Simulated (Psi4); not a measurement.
Single-point calculation, with input and output: GeCl₂

GeCl₂, SMILES [Cl][Ge][Cl], computed with CASSCF/def2-SVP, RHF (Psi4 1.11).

The geometry comes from this level: GFN2-xTB.

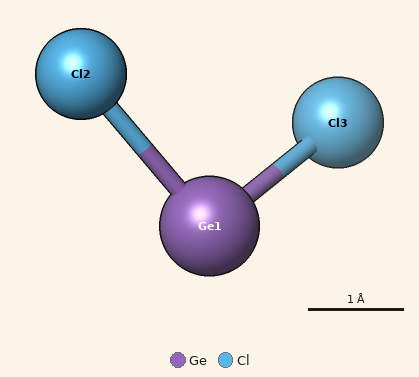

Fig. 1: The structure (ball-and-stick view, seen at a tilt; atoms are numbered from 1 in the order of the input). Sticks mark near contacts. Bond lengths as drawn: Cl–Ge 2.16 Å.

### Input (input.dat)
```
memory 1.6 GB

molecule {
  0 1
  Ge     0.004890    -0.007110    -0.931180
  Cl     1.647840    -0.018820     0.474730
  Cl    -1.652730     0.025930     0.456450
  units angstrom
  symmetry c1
}

set reference rhf
set puream true
set scf_type df
set restricted_docc [32]
set active [2]
set mcscf_type df
set mcscf_maxiter 80
set mcscf_r_convergence 0.0001
set mcscf_e_convergence 1e-06
set nat_orbs true

e_tot, wfn = energy("casscf/def2-SVP", return_wfn=True)
```

Machine: 1 thread of Intel Xeon (Sapphire Rapids), 64 GiB of memory available, shared host.

Command:
```bash
psi4 -i input.dat -o output.dat -n 1
```

### What the program printed
```
Psi4 1.11 release

   => Loading Basis Set <=

    Name: DEF2-SVP
    Role: ORBITAL
    Keyword: BASIS

         ---------------------------------------------------------
                                   SCF
                              RHF Reference
                        1 Threads,   1525 MiB Core
         ---------------------------------------------------------

  ==> Geometry <==

    Molecular point group: c1
    Full point group: Cs

    Geometry (in Angstrom), charge = 0, multiplicity = 1:

       Center              X                  Y                   Z               Mass
    ------------   -----------------  -----------------  -----------------  -----------------
         GE          -0.003636124827    -0.679066044553    -0.000000000000    73.921177761000
         CL          -1.646593445487     0.726884166937     0.000000000000    34.968852682000
         CL           1.654279903838     0.708603644097     0.000000000000    34.968852682000

  Running in c1 symmetry.

  Rotational constants: A =      0.24042  B =      0.08849  C =      0.06468 [cm^-1]
  Rotational constants: A =   7207.53165  B =   2652.74046  C =   1939.06523 [MHz]
  Nuclear repulsion =  312.606017933749115

  Charge       = 0
  Multiplicity = 1
  Electrons    = 66
  Nalpha       = 33
  Nbeta        = 33

  ==> Algorithm <==

  SCF Algorithm Type is DF.
  DIIS enabled.
  MOM disabled.
  Fractional occupation disabled.
  Guess Type is SAD.
  Energy threshold   = 1.00e-08
  Density threshold  = 1.00e-08
  Integral threshold = 1.00e-12

  ==> Primary Basis <==

  Basis Set: DEF2-SVP
    Blend: DEF2-SVP
    Number of shells: 28
    Number of basis functions: 68
    Number of Cartesian functions: 73
    Spherical Harmonics?: true
    Max angular momentum: 2

   => Loading Basis Set <=

    Name: (DEF2-SVP AUX)
    Role: JKFIT
    Keyword: DF_BASIS_SCF

  ==> Integral Setup <==

  DFHelper Memory: AOs need 0.020 GiB; user supplied 1.118 GiB.
  SCF_SUBTYPE=INCORE selected. In-core MEM_DF algorithm will be used.
  Using in-core AOs.

  ==> MemDFJK: Density-Fitted J/K Matrices <==

    J tasked:                   Yes
    K tasked:                   Yes
    wK tasked:                   No
    Memory [MiB]:              1144
    Algorithm:                 Core
    Schwarz Cutoff:           1E-12
    Mask sparsity (%):       3.9360
    Fitting Condition:        1E-10

   => Auxiliary Basis Set <=

  Basis Set: (DEF2-SVP AUX)
    Blend: DEF2-UNIVERSAL-JKFIT
    Number of shells: 136
    Number of basis functions: 522
    Number of Cartesian functions: 681
    Spherical Harmonics?: true
    Max angular momentum: 5

  Minimum eigenvalue in the overlap matrix is 2.1264030431E-02.
  Reciprocal condition number of the overlap matrix is 6.6504950728E-03.
    Using symmetric orthogonalization.

  ==> Pre-Iterations <==

  SCF Guess: Superposition of Atomic Densities via on-the-fly atomic UHF (no occupation information).

   -------------------------
    Irrep   Nso     Nmo
   -------------------------
     A         68      68
   -------------------------
    Total      68      68
   -------------------------

  ==> Iterations <==

                           Total Energy        Delta E     RMS |[F,P]|

   @DF-RHF iter SAD: -2989.38834134537547   -2.98939e+03   0.00000e+00
   @DF-RHF iter   1: -2992.95745126732027   -3.56911e+00   2.95598e-02 DIIS/ADIIS
   @DF-RHF iter   2: -2993.50233965526377   -5.44888e-01   2.23235e-02 DIIS/ADIIS
   @DF-RHF iter   3: -2993.89437873372162   -3.92039e-01   1.50856e-03 DIIS/ADIIS
   @DF-RHF iter   4: -2993.89720595573999   -2.82722e-03   1.33760e-04 DIIS/ADIIS
   @DF-RHF iter   5: -2993.89731236566104   -1.06410e-04   4.55265e-05 DIIS
   @DF-RHF iter   6: -2993.89732543866148   -1.30730e-05   1.35273e-05 DIIS
   @DF-RHF iter   7: -2993.89732761731420   -2.17865e-06   4.12343e-06 DIIS
   @DF-RHF iter   8: -2993.89732776818937   -1.50875e-07   1.29680e-06 DIIS
   @DF-RHF iter   9: -2993.89732778029884   -1.21095e-08   2.65454e-07 DIIS
   @DF-RHF iter  10: -2993.89732778100961   -7.10770e-10   5.39992e-08 DIIS
   @DF-RHF iter  11: -2993.89732778103735   -2.77396e-11   7.28303e-09 DIIS
  Energy and wave function converged.

  ==> Post-Iterations <==

    Orbital Energies [Eh]
    ---------------------

    Doubly Occupied:

       1A   -405.272677     2A   -104.787559     3A   -104.787481
       4A    -52.199675     5A    -46.299818     6A    -46.298953
       7A    -46.298399     8A    -10.551548     9A    -10.551468
      10A     -8.025701    11A     -8.025622    12A     -8.023612
      13A     -8.023534    14A     -8.023187    15A     -8.023108
      16A     -7.257917    17A     -5.234007    18A     -5.231644
      19A     -5.228500    20A     -1.708570    21A     -1.706753
      22A     -1.704303    23A     -1.703199    24A     -1.699526
      25A     -1.102210    26A     -1.071115    27A     -0.670176
      28A     -0.525995    29A     -0.500117    30A     -0.488332
      31A     -0.458513    32A     -0.444678    33A     -0.380383

    Virtual:

      34A      0.004948    35A      0.118883    36A      0.145390
      37A      0.241789    38A      0.446812    39A      0.447488
      40A      0.463855    41A      0.511243    42A      0.527143
      43A      0.536071    44A      0.616335    45A      0.699371
      46A      0.788718    47A      0.863406    48A      1.020356
      49A      1.034277    50A      1.035111    51A      1.035278
      52A      1.037245    53A      1.078476    54A      1.084107
      55A      1.089659    56A      1.104720    57A      1.203341
      58A      1.213472    59A      1.250668    60A      1.264521
      61A      1.297586    62A      1.539026    63A      1.579894
      64A      2.719108    65A      2.720939    66A      2.751689
      67A      2.792582    68A      2.893072

    Final Occupation by Irrep:
              A
    DOCC [    33 ]
    NA   [    33 ]
    NB   [    33 ]

  @DF-RHF Final Energy: -2993.89732778103735

   => Energetics <=

    Nuclear Repulsion Energy =            312.6060179337491149
    One-Electron Energy =               -4788.3901347362116212
    Two-Electron Energy =                1481.8867890214246472
    Total Energy =                      -2993.8973277810378022

Computation Completed

Properties will be evaluated at   0.000000,   0.000000,   0.000000 [a0]

Properties computed using the SCF density matrix

 Multipole Moments:

 ------------------------------------------------------------------------------------
     Multipole            Electronic (a.u.)      Nuclear  (a.u.)        Total (a.u.)
 ------------------------------------------------------------------------------------

 L = 1.  Multiply by 2.5417464519 to convert [e a0] to [Debye]
 Dipole X            :         -0.0306060            0.0270492           -0.0035568
 Dipole Y            :         -5.8689728            5.0515769           -0.8173960
 Dipole Z            :          0.0000000            0.0000000            0.0000000
 Magnitude           :                                                    0.8174037

 ------------------------------------------------------------------------------------

	total time  =          1 seconds =       0.02 minutes
  Constructing Basis Sets for MCSCF...

   => Loading Basis Set <=

    Name: (DEF2-SVP AUX)
    Role: JKFIT
    Keyword: DF_BASIS_SCF

         ---------------------------------------------------------
                Multi-Configurational Self-Consistent Field
                            (a 'D E T C I' module)

         ---------------------------------------------------------

   ==> Parameters <==

    EX LEVEL       =        2      H0 BLOCKSIZE  =     1000
    VAL EX LEVEL   =        0      H0 GUESS SIZE =     1000
    H0COUPLINGSIZE =        0      H0 COUPLING   =       NO
    MAXITER        =       12      NUM PRINT     =       20
    NUM ROOTS      =        1      ICORE         =        1
    PRINT LVL      =        1      FCI           =      YES
    R CONV         = 1.00e-07      MIXED         =      YES
    E CONV         = 1.00e-06      MIXED4        =      YES
    R4S            =       NO      REPL OTF      =       NO
    DIAG METHOD    =      SEM      FOLLOW ROOT   =        0
    PRECONDITIONER = DAVIDSON      UPDATE        = DAVIDSON
    S              =   0.0000      Ms0           =      YES
    GUESS VECTOR   =  H0BLOCK      OPENTYPE      =     NONE
    COLLAPSE SIZE  =        1      HD AVG        = EVANGELISTI
    MAX NUM VECS   =       13      REF SYM       =     AUTO
    IOPEN        =       NO

    EX ALLOW       =  1  1
    STATE AVERAGE  =  0(1.00)

   ==> CI Orbital and Space information <==

   ------------------------------------
               Space    Total     A
   ------------------------------------
                 Nso       68    68
                 Nmo       68    68
               Ndocc       33    33
               Nsocc        0     0
   ------------------------------------
               MCSCF Spaces
   ------------------------------------
         Frozen DOCC        0     0
     Restricted DOCC       32    32
              Active        2     2
     Restricted UOCC       34    34
         Frozen UOCC        0     0
   ------------------------------------

   ==> Setting up CI strings <==

    There are 2 alpha and 2 beta strings
    The CI space requires 4 (4.00E+00) determinants and 1 blocks

   ==> Setting up DF-MCSCF integrals <==

  DFHelper Memory: AOs need 0.020 GiB; user supplied 1.192 GiB.
  SCF_SUBTYPE=INCORE selected. In-core MEM_DF algorithm will be used.
  Using in-core AOs.

  ==> MemDFJK: Density-Fitted J/K Matrices <==

    J tasked:                   Yes
    K tasked:                   Yes
    wK tasked:                   No
    Memory [MiB]:              1220
    Algorithm:                 Core
    Schwarz Cutoff:           1E-12
    Mask sparsity (%):       3.9360
    Fitting Condition:        1E-10

   => Auxiliary Basis Set <=

  Basis Set: (DEF2-SVP AUX)
    Blend: DEF2-UNIVERSAL-JKFIT
    Number of shells: 136
    Number of basis functions: 522
    Number of Cartesian functions: 681
    Spherical Harmonics?: true
    Max angular momentum: 5

  DFHelper Memory: AOs need 0.020 GiB; user supplied 1.192 GiB.
  SCF_SUBTYPE=INCORE selected. In-core MEM_DF algorithm will be used.
  Using in-core AOs.

   ==> Starting DF-MCSCF iterations <==

           Iter         Total Energy       Delta E   Orb RMS    CI RMS  NCI NORB
   @DF-MCSCF  1:  -2993.900144004690   -2.8162e-03  6.15e-04  1.16e-13    1    1  Initial CI
   @DF-MCSCF  2:  -2993.911919254977   -1.1775e-02  1.17e-03  3.04e-16    2    1  TS
   @DF-MCSCF  3:  -2993.913570299179   -1.6510e-03  4.97e-04  9.15e-12    1    1  TS
   @DF-MCSCF  4:  -2993.913863687043   -2.9339e-04  2.20e-04  1.22e-11    1    1  TS, DIIS
   @DF-MCSCF  5:  -2993.913925543334   -6.1856e-05  1.13e-04  1.16e-11    1    1  TS, DIIS
   @DF-MCSCF  6:  -2993.913943546680   -1.8003e-05  5.21e-05  5.35e-16    2    1  TS, DIIS
   @DF-MCSCF  7:  -2993.913944447442   -9.0076e-07  2.53e-05  1.92e-15    2    1  TS, DIIS

          @DF-MCSCF has converged!

   @DF-MCSCF Final Energy: -2993.913944447441736

   Computing CI Natural Orbitals

   ==> Starting CI iterations <==

    H0 Block Eigenvalue = -2993.91394445

    Simultaneous Expansion Method (Block Davidson Method)
    Using 1 initial trial vectors

     Iter   Root       Total Energy       Delta E      C RMS

   @CI  0:     0  -2993.913944447442   -1.3695E+00   1.6376E-12
    Warning: Norm of correction (root 0) is < 1.0E-13
   @CI  1:     0  -2993.913944447442   0.0000E+00   1.7603E-13 c

   ==> Energetics <==

    SCF energy =         -2993.897327781037802
    Total MCSCF energy = -2993.913944447441736

   ==> MCSCF root 0 information <==

    MCSCF Root 0 energy =  -2993.913944447442191

   Active Space Natural occupation numbers:

         A   1.943628         A   0.056372

   The 4 most important determinants:

    *   1    0.985806  (    0,    0)  33AX
    *   2   -0.167887  (    1,    1)  34AX

Properties will be evaluated at   0.000000,   0.000000,   0.000000 [a0]

Properties computed using the CASSCF density matrix

 Multipole Moments:

 ------------------------------------------------------------------------------------
     Multipole            Electronic (a.u.)      Nuclear  (a.u.)        Total (a.u.)
 ------------------------------------------------------------------------------------

 L = 1.  Multiply by 2.5417464519 to convert [e a0] to [Debye]
 Dipole X            :         -0.0310276            0.0270492           -0.0039784
 Dipole Y            :         -5.9449658            5.0515769           -0.8933889
 Dipole Z            :          0.0000000            0.0000000            0.0000000
 Magnitude           :                                                    0.8933978

 ------------------------------------------------------------------------------------

    Psi4 run time: 0:00:02.65
```

### Results in brief

| quantity | value |
| --- | --- |
| outcome | converged |
| total energy | −2993.913944 hartree |
| SCF energy | −2993.897328 hartree |
| CASSCF energy | −2993.913944 hartree |
| correlation energy | −0.016617 hartree |
| basis functions | 68 |
| wall time | 4.5 s |
| peak memory | 0.25 GiB |

### Remarks

The record of the run, not the program, notes: active space taken by orbital order; may be a local solution.
